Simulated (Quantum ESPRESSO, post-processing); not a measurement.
# AlAs, zinc blende or diamond type, strained in the (001) plane, stepped through biaxial strain in the plane, part 6 of 6

What law, if any, do the results for AlAs, zinc blende or diamond type, strained in the (001) plane follow against biaxial strain in the plane?

Quantum ESPRESSO 7.5; plane-wave DFT, PBE, GBRV ultrasoft pseudopotentials.

So far. Step 9 (Variable-cell relaxation, 3 %):  The last row is no step: it is a fresh SCF in the final cell with a new plane-wave basis, +0 meV from the row before.

## Step 12: Variable-cell relaxation, 4 %

Input file m8.relax.in:

```
&control
  prefix = 'm8.relax'
  outdir = './out'
  pseudo_dir = './pseudo'
  nstep = 40
  forc_conv_thr = 0.001
  calculation = 'vc-relax'
/
&system
  ibrav = 0
  nat = 4
  ntyp = 2
  ecutwfc = 50
  ecutrho = 250
  occupations = 'fixed'
/
&electrons
  conv_thr = 1e-10
  mixing_beta = 0.6
  electron_maxstep = 120
/
&ions
/
&cell
  cell_dofree = 'z'
  press_conv_thr = 0.3
/
ATOMIC_SPECIES
  Al  26.9815  al_pbe_v1.uspp.F.UPF
  As  74.9216  as_pbe_v1.uspp.F.UPF
CELL_PARAMETERS angstrom
  4.21945120584000 0.00000000000000 0.00000000000000
  0.00000000000000 4.21945120584000 0.00000000000000
  0.00000000000000 0.00000000000000 5.72685275400000
ATOMIC_POSITIONS crystal
  Al  0.000000000000 0.000000000000 0.000000000000
  As  0.500000000000 0.000000000000 0.249999996600
  Al  0.500000000000 0.500000000000 0.500000000000
  As  0.000000000000 0.500000000000 0.750000003400
K_POINTS automatic
  6 6 6 0 0 0
```

Started as:

```bash
> OMP_NUM_THREADS=1 mpirun -n 4 pw.x -nk 4 -in m8.relax.in > m8.relax.out
```

The program printed:

```text
[banner, memory and clock lines left out]
Program PWSCF v.7.5 starts
[...]
Message from routine setup:
[...]
number of electrons       =        16.00
     number of Kohn-Sham states=            8
     kinetic-energy cutoff     =      50.0000  Ry
     charge density cutoff     =     250.0000  Ry
[...]
number of k points=    40
[...]
Dense  grid:    45871 G-vectors     FFT dimensions: (  45,  45,  60)
[...]
Starting wfcs are   16 randomized atomic wfcs
[...]
estimated scf accuracy    <       0.12507749 Ry
[...]
estimated scf accuracy    <       0.01064789 Ry
[...]
estimated scf accuracy    <       0.00154864 Ry
[...]
estimated scf accuracy    <       0.00022067 Ry
[...]
estimated scf accuracy    <       0.00004638 Ry
[...]
estimated scf accuracy    <       0.00003511 Ry
[...]
estimated scf accuracy    <       0.00001236 Ry
[...]
estimated scf accuracy    <       0.00000037 Ry
[...]
estimated scf accuracy    <       0.00000314 Ry
[...]
estimated scf accuracy    <       0.00000469 Ry
[...]
estimated scf accuracy    <       0.00000001 Ry
[...]
estimated scf accuracy    <       0.00000037 Ry
[...]
estimated scf accuracy    <       0.00000007 Ry
[...]
estimated scf accuracy    <          1.7E-09 Ry
[...]
estimated scf accuracy    <          1.7E-09 Ry
[...]
highest occupied level (ev):     3.9530
!    total energy              =     -94.09269945 Ry
     estimated scf accuracy    <          3.4E-12 Ry
[...]
one-electron contribution =       6.24707014 Ry
     hartree contribution      =       3.56624682 Ry
     xc contribution           =     -71.54311040 Ry
     ewald contribution        =     -32.36290601 Ry
     convergence has been achieved in  16 iterations
[...]
Total force =     0.000001     Total SCF correction =     0.000001
[...]
estimated scf accuracy    <       0.00000475 Ry
[...]
estimated scf accuracy    <       0.00000059 Ry
[...]
estimated scf accuracy    <       0.00000002 Ry
[...]
estimated scf accuracy    <          1.3E-09 Ry
[...]
estimated scf accuracy    <          1.0E-10 Ry
[...]
highest occupied level (ev):     4.0136
!    total energy              =     -94.09342386 Ry
     estimated scf accuracy    <          1.0E-11 Ry
[...]
one-electron contribution =       6.33200940 Ry
     hartree contribution      =       3.55062480 Ry
     xc contribution           =     -71.55364099 Ry
     ewald contribution        =     -32.42241708 Ry
     convergence has been achieved in   6 iterations
[...]
Total force =     0.000000     Total SCF correction =     0.000000
[...]
WARNING: bfgs curvature condition failed, Theta= 0.921
[...]
estimated scf accuracy    <       0.00000576 Ry
[...]
estimated scf accuracy    <       0.00000072 Ry
[...]
estimated scf accuracy    <       0.00000002 Ry
[...]
estimated scf accuracy    <          1.5E-09 Ry
[...]
estimated scf accuracy    <          1.3E-10 Ry
[...]
estimated scf accuracy    <          9.8E-12 Ry
[...]
highest occupied level (ev):     4.0809
!    total energy              =     -94.09410266 Ry
     estimated scf accuracy    <          3.0E-13 Ry
[...]
one-electron contribution =       6.42667600 Ry
     hartree contribution      =       3.53315937 Ry
     xc contribution           =     -71.56527276 Ry
     ewald contribution        =     -32.48866527 Ry
     convergence has been achieved in   7 iterations
[...]
Total force =     0.000000     Total SCF correction =     0.000000
[...]
estimated scf accuracy    <       0.00001301 Ry
[...]
estimated scf accuracy    <       0.00000165 Ry
[...]
estimated scf accuracy    <       0.00000006 Ry
[...]
estimated scf accuracy    <          4.8E-09 Ry
[...]
estimated scf accuracy    <          3.2E-10 Ry
[...]
estimated scf accuracy    <          1.5E-11 Ry
[...]
estimated scf accuracy    <          1.6E-12 Ry
[...]
highest occupied level (ev):     4.1828
!    total energy              =     -94.09488686 Ry
     estimated scf accuracy    <          3.6E-14 Ry
[...]
one-electron contribution =       6.57113821 Ry
     hartree contribution      =       3.50640362 Ry
     xc contribution           =     -71.58281746 Ry
     ewald contribution        =     -32.58961123 Ry
     convergence has been achieved in   8 iterations
[...]
Total force =     0.000000     Total SCF correction =     0.000000
[...]
estimated scf accuracy    <       0.00002854 Ry
[...]
estimated scf accuracy    <       0.00000380 Ry
[...]
estimated scf accuracy    <       0.00000013 Ry
[...]
estimated scf accuracy    <          8.5E-09 Ry
[...]
estimated scf accuracy    <          6.2E-10 Ry
[...]
estimated scf accuracy    <          6.8E-11 Ry
[...]
estimated scf accuracy    <          1.3E-11 Ry
[...]
highest occupied level (ev):     4.3384
!    total energy              =     -94.09553048 Ry
     estimated scf accuracy    <          3.2E-13 Ry
[...]
one-electron contribution =       6.79350433 Ry
     hartree contribution      =       3.46497823 Ry
     xc contribution           =     -71.60934707 Ry
     ewald contribution        =     -32.74466597 Ry
     convergence has been achieved in   8 iterations
[...]
Total force =     0.000000     Total SCF correction =     0.000000
[...]
estimated scf accuracy    <       0.00000736 Ry
[...]
estimated scf accuracy    <       0.00000095 Ry
[...]
estimated scf accuracy    <       0.00000003 Ry
[...]
estimated scf accuracy    <          2.7E-09 Ry
[...]
estimated scf accuracy    <          2.0E-10 Ry
[...]
estimated scf accuracy    <          2.4E-11 Ry
[...]
highest occupied level (ev):     4.4173
!    total energy              =     -94.09560989 Ry
     estimated scf accuracy    <          7.8E-13 Ry
[...]
one-electron contribution =       6.90716820 Ry
     hartree contribution      =       3.44369722 Ry
     xc contribution           =     -71.62269219 Ry
     ewald contribution        =     -32.82378312 Ry
     convergence has been achieved in   7 iterations
[...]
Total force =     0.000000     Total SCF correction =     0.000000
[...]
number of electrons       =        16.00
     number of Kohn-Sham states=            8
     kinetic-energy cutoff     =      50.0000  Ry
     charge density cutoff     =     250.0000  Ry
[...]
number of k points=    40
[...]
Dense  grid:    43997 G-vectors     FFT dimensions: (  45,  45,  54)
[...]
Starting wfcs are   16 randomized atomic wfcs
[...]
estimated scf accuracy    <       0.12898032 Ry
[...]
estimated scf accuracy    <       0.00996519 Ry
[...]
estimated scf accuracy    <       0.00129200 Ry
[...]
estimated scf accuracy    <       0.00017690 Ry
[...]
estimated scf accuracy    <       0.00005551 Ry
[...]
estimated scf accuracy    <       0.00009237 Ry
[...]
estimated scf accuracy    <       0.00000774 Ry
[...]
estimated scf accuracy    <       0.00000153 Ry
[...]
estimated scf accuracy    <       0.00000088 Ry
[...]
estimated scf accuracy    <       0.00000009 Ry
[...]
estimated scf accuracy    <       0.00000007 Ry
[...]
estimated scf accuracy    <       0.00000005 Ry
[...]
estimated scf accuracy    <          7.1E-09 Ry
[...]
estimated scf accuracy    <          2.4E-09 Ry
[...]
estimated scf accuracy    <          4.1E-09 Ry
[...]
estimated scf accuracy    <          2.1E-09 Ry
[...]
estimated scf accuracy    <          2.1E-09 Ry
[...]
estimated scf accuracy    <          1.3E-10 Ry
[...]
estimated scf accuracy    <          3.6E-11 Ry
[...]
estimated scf accuracy    <          2.7E-11 Ry
[...]
estimated scf accuracy    <          3.2E-11 Ry
[...]
estimated scf accuracy    <          3.3E-11 Ry
[...]
estimated scf accuracy    <          3.3E-11 Ry
[...]
estimated scf accuracy    <          3.7E-12 Ry
[...]
estimated scf accuracy    <          1.5E-12 Ry
[...]
estimated scf accuracy    <          2.1E-12 Ry
[...]
estimated scf accuracy    <          2.2E-12 Ry
[...]
estimated scf accuracy    <          2.0E-12 Ry
[...]
estimated scf accuracy    <          2.0E-12 Ry
[...]
estimated scf accuracy    <          5.4E-12 Ry
[...]
estimated scf accuracy    <          5.4E-12 Ry
[...]
estimated scf accuracy    <          7.6E-12 Ry
[...]
highest occupied level (ev):     4.4174
!    total energy              =     -94.09559208 Ry
     estimated scf accuracy    <          1.9E-13 Ry
[...]
one-electron contribution =       6.90736602 Ry
     hartree contribution      =       3.44370679 Ry
     xc contribution           =     -71.62288176 Ry
     ewald contribution        =     -32.82378312 Ry
     convergence has been achieved in  33 iterations
[...]
Total force =     0.000000     Total SCF correction =     0.000000
[...]
```

The job ended after 73 s (4 MPI ranks of Arm Neoverse V1, shared host; peak memory 0.43 GiB).

Step by step:

| step | energy less that of the first step (eV) | largest force (eV/Å) | volume (Å³) |
| --- | --- | --- | --- |
| 1 | 0.0000 | 0.0000 | 101.96 |
| 2 | -0.0099 | 0.0000 | 101.42 |
| 3 | -0.0191 | 0.0000 | 100.82 |
| 4 | -0.0298 | 0.0000 | 99.93 |
| 5 | -0.0385 | 0.0000 | 98.59 |
| 6 | -0.0396 | 0.0000 | 97.92 |
| 7 | -0.0394 | 0.0000 | 97.92 |

| conventional cell, symmetrised | before | after | change |
| --- | --- | --- | --- |
| a (Å) | 4.219 | 4.219 | +0.0 % |
| b (Å) | 4.219 | 4.219 | +0.0 % |
| c (Å) | 5.727 | 5.500 | -4.0 % |
| volume (Å³/atom) | 25.49 | 24.48 | -4.0 % |

Final coordinates:

```xyz
4
Lattice="4.2195 0.0000 0.0000 0.0000 4.2195 0.0000 0.0000 0.0000 5.5001" Properties=species:S:1:pos:R:3 pbc="T T T"
Al    0.0000    0.0000    0.0000
As    2.1097    0.0000    1.3750
Al    2.1097    2.1097    2.7500
As    0.0000    2.1097    4.1251
```

 The last row is no step: it is a fresh SCF in the final cell with a new plane-wave basis, +0 meV from the row before.

This step gave:

```
free energy                    : -1280.2358 eV
valence top, on the run's zero : 4.417 eV
```

## Step 13: Self-consistent run, 4 %

Input file m8.scf.in:

```
&control
  prefix = 'm8.scf'
  outdir = './out'
  pseudo_dir = './pseudo'
  calculation = 'scf'
  tprnfor = .true.
/
&system
  ibrav = 0
  nat = 4
  ntyp = 2
  ecutwfc = 40
  ecutrho = 200
  occupations = 'fixed'
  nbnd = 12
/
&electrons
  conv_thr = 1e-09
  mixing_beta = 0.6
  electron_maxstep = 120
/
ATOMIC_SPECIES
  Al  26.9815  al_pbe_v1.uspp.F.UPF
  As  74.9216  as_pbe_v1.uspp.F.UPF
CELL_PARAMETERS angstrom
  4.21945120600000 0.00000000000000 0.00000000000000
  0.00000000000000 4.21945120600000 0.00000000000000
  0.00000000000000 0.00000000000000 5.50007637400000
ATOMIC_POSITIONS crystal
  Al  0.000000000000 0.000000000000 0.000000000000
  As  0.500000000000 0.000000000000 0.250000239700
  Al  0.500000000000 0.500000000000 0.500000000000
  As  0.000000000000 0.500000000000 0.749999760300
K_POINTS automatic
  6 6 6 0 0 0
```

Started as:

```bash
> OMP_NUM_THREADS=1 mpirun -n 4 pw.x -nk 4 -in m8.scf.in > m8.scf.out
```

The program printed:

```text
[banner, memory and clock lines left out]
Program PWSCF v.7.5 starts
[...]
Message from routine setup:
[...]
number of electrons       =        16.00
     number of Kohn-Sham states=           12
     kinetic-energy cutoff     =      40.0000  Ry
     charge density cutoff     =     200.0000  Ry
[...]
number of k points=    40
[...]
Dense  grid:    31635 G-vectors     FFT dimensions: (  36,  36,  48)
[...]
Starting wfcs are   16 randomized atomic wfcs
[...]
estimated scf accuracy    <       0.12760754 Ry
[...]
estimated scf accuracy    <       0.01171363 Ry
[...]
estimated scf accuracy    <       0.00139190 Ry
[...]
estimated scf accuracy    <       0.00009719 Ry
[...]
estimated scf accuracy    <       0.00000912 Ry
[...]
estimated scf accuracy    <       0.00000018 Ry
[...]
estimated scf accuracy    <       0.00000008 Ry
[...]
estimated scf accuracy    <       0.00000003 Ry
[...]
highest occupied, lowest unoccupied level (ev):     4.4176    5.5254
!    total energy              =     -94.09551784 Ry
     estimated scf accuracy    <          8.5E-10 Ry
[...]
one-electron contribution =       6.90826921 Ry
     hartree contribution      =       3.44374345 Ry
     xc contribution           =     -71.62374738 Ry
     ewald contribution        =     -32.82378313 Ry
     convergence has been achieved in   9 iterations
[...]
Total force =     0.000005     Total SCF correction =     0.000012
[...]
```

Run time: 8 s. Hardware: 4 MPI ranks; peak memory 0.34 GiB; 32 s of CPU time.

This step gave:

| Quantity | Value |
| --- | --- |
| free energy | -1280.2347 eV |
| valence top, on the run's zero | 4.418 eV |
| conduction bottom, on the run's zero | 5.525 eV |
| gap by band count | 1.108 eV |

## Step 14: Complex band structure, 4 %

Input file m8.cbs.in:

```
&inputcond
  outdir = './out'
  prefixl = 'm8.scf'
  band_file = 'm8.cbs'
  ikind = 0
  ewind = 4.0
  epsproj = 1e-05
  nz1 = 7
  energy0 = 3.5
  denergy = -0.1
/
3
  0.00000000 0.00000000 1.00000000
  0.50000000 0.00000000 1.00000000
  0.50000000 0.50000000 1.00000000
46
```

Started as:

```bash
> OMP_NUM_THREADS=1 mpirun -n 4 pwcond.x -in m8.cbs.in > m8.cbs.out
```

The program printed:

```text
[banner, memory and clock lines left out]
Program PWCOND v.7.5 starts
[citation notice left out]

[...]
./out/m8.scf.save/

     IMPORTANT: XC functional enforced from input :
     Exchange-correlation= PBE
                           (   1   4   3   4   0   0   0)
     Any further DFT definition will be discarded
     Please, verify this is what you really want

     Reading collected, re-writing distributed wavefunctions

===== INPUT FILE containing the left lead =====

     GEOMETRY:

     lattice parameter (alat)  =       7.9736  a.u.
[...]
0.1910588  -0.0000000   3.4000000
  -0.3552957   0.0000000   3.4000000
   0.4977627  -0.0000000   3.4000000
[... further energies and points left out ...]
---  E-Ef =   -0.9000000  k =    0.5000000   0.5000000
---  ie =         45  ik =          3
 Nchannels of the left tip =            0
 Right moving states:
   k1(2pi/a)   k2(2pi/a)   E-Ef (eV)
 Left moving states:
   k1(2pi/a)   k2(2pi/a)   E-Ef (eV)

---  E-Ef =   -1.0000000  k =    0.5000000   0.5000000
---  ie =         46  ik =          3
 Nchannels of the left tip =            0
 Right moving states:
   k1(2pi/a)   k2(2pi/a)   E-Ef (eV)
 Left moving states:
   k1(2pi/a)   k2(2pi/a)   E-Ef (eV)

[...]
```

Run time: 2.9 min. Hardware: 4 MPI ranks; peak memory 0.29 GiB; 12 min of CPU time.

K across = (0, 0) in the cell's reciprocal vectors; values within 0.0025 1/Å of each other count once, columns are sorted by size at each energy, a dash where no further value was kept. Table of Im kz of the slowest decaying states by energy, zero at the highest filled level of the SCF mesh:

| energy (eV) | decay 1 (Å⁻¹) | decay 2 (Å⁻¹) | decay 3 (Å⁻¹) |
| --- | --- | --- | --- |
| -1.00 | 0.611 | 0.738 | 1.49 |
| -0.70 | 0.588 | 0.67 | 1.47 |
| -0.50 | 0.585 | 0.61 | 1.45 |
| -0.20 | 0.133 | 0.545 | 1.42 |
| 0.00 | 0.009 | 0.2 | 0.507 |
| 0.10 | 0.045 | 0.223 | 0.486 |
| 0.30 | 0.069 | 0.258 | 0.442 |
| 0.60 | 0.078 | 0.295 | 0.365 |
| 0.90 | 0.065 | 0.261 | 0.318 |
| 1.10 | 0.036 | 0.065 | 0.177 |
| 1.40 | 0.131 | 0.338 | 1.27 |
| 1.60 | 0.34 | 1.25 | 1.32 |
| 1.90 | 0.338 | 1.23 | 1.29 |
| 2.20 | 0.33 | 1.20 | 1.26 |
| 2.40 | 0.321 | 1.18 | 1.24 |
| 2.70 | 0.303 | 1.15 | 1.21 |
| 3.00 | 0.038 | 0.276 | 1.11 |
| 3.20 | 0.253 | 1.09 | 1.15 |
| 3.50 | 0.207 | 1.06 | 1.11 |

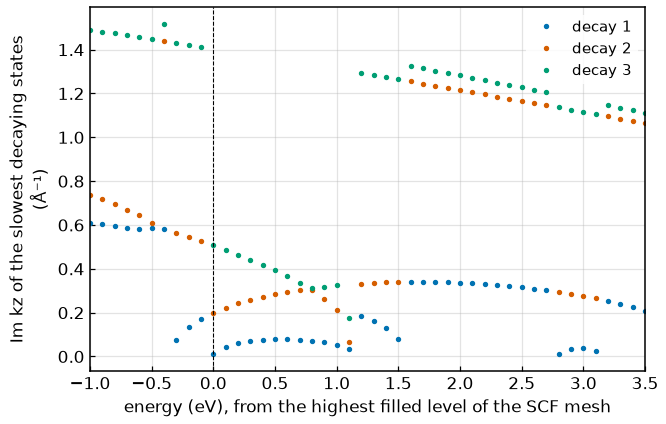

Im kz of the slowest decaying states, plotted against energy.

## Step 15: The series side by side

The series in one table, energies over the lowest:

| biaxial strain in the plane | energy (eV) | gap on the mesh (eV) | peak of the slowest decay at Γ (1/Å) | energy of that peak over the valence top (eV) | peak of the slowest decay at (1/2, 0) (1/Å) |
| --- | --- | --- | --- | --- | --- |
| -4 % | 0.1105 | 1.157 | 0.133 | 0.7 | 0.188 |
| -3 % | 0.0610 | 1.248 | 0.127 | 0.7 | - |
| -2 % | 0.0267 | 1.336 | 0.121 | 0.8 | - |
| -1 % | 0.0066 | 1.42 | 0.114 | 0.8 | 0.188 |
| 0 % | 0.0000 | 1.482 | 0.107 | 0.8 | 0.187 |
| 1 % | 0.0061 | 1.379 | 0.101 | 0.8 | 0.186 |
| 2 % | 0.0239 | 1.282 | 0.093 | 0.7 | 0.184 |
| 3 % | 0.0528 | 1.192 | 0.086 | 0.6 | 0.182 |
| 4 % | 0.0921 | 1.108 | 0.078 | 0.5 | 0.179 |

## Step 16: A check by hand

Within ±2 % E = 63.1 eV × ε². With E = V M ε² for equal strain along both axes, M = 63.1/94.27 Å³ × 160.2 = 107 GPa.

## Step 17: Summary of results

```json
{
 "gap on the mesh, at -4 % and at 4 %": "1.16, 1.11 eV",
 "peak of the slowest decay at Γ, at -4 % and at 4 %": "0.13, 0.08 1/Å",
 "energy of that peak over the valence top, at -4 % and at 4 %": "0.70, 0.50 eV",
 "peak of the slowest decay at (1/2, 0), at -4 % and at 4 %": "0.19, 0.18 1/Å",
 "biaxial modulus, with c free": "107 GPa"
}
```

In words: The series holds 9 members (PBE, GBRV ultrasoft). From -4 % to 4 % the gap on the mesh goes from 1.16 to 1.11 eV by way of 1.48 at 0 %. Strain of either sign splits the degenerate band edges, which is one way to get a peak at zero. From -4 % to 4 % the peak of the slowest decay at Γ falls from 0.13 to 0.08 1/Å. From -4 % to 4 % the energy of that peak over the valence top goes from 0.70 to 0.50 eV by way of 0.80 at -2 %. From -4 % to 4 % the peak of the slowest decay at (1/2, 0) falls from 0.19 to 0.18 1/Å. Atoms keep their symmetric sites, so polar or tilted distortions are left out; semilocal gaps and decay constants are too small; no spin-orbit coupling; three points across.

[Logs are printed without paths, hosts, clocks, repeated set-up lines and the standing remarks that a program may print on its own settings, such as how far it seeks lower states.]

[Hosts, paths, dates, database ids (printed as entryN), source tags and the programs' standing remarks are cut or masked in the printed files.]

[Maps of the electrostatic potential energy from the unnamed code leave out the sawtooth potential of an applied field or a dipole correction, so their vacuum need not be flat; planar profiles and work functions include it.]
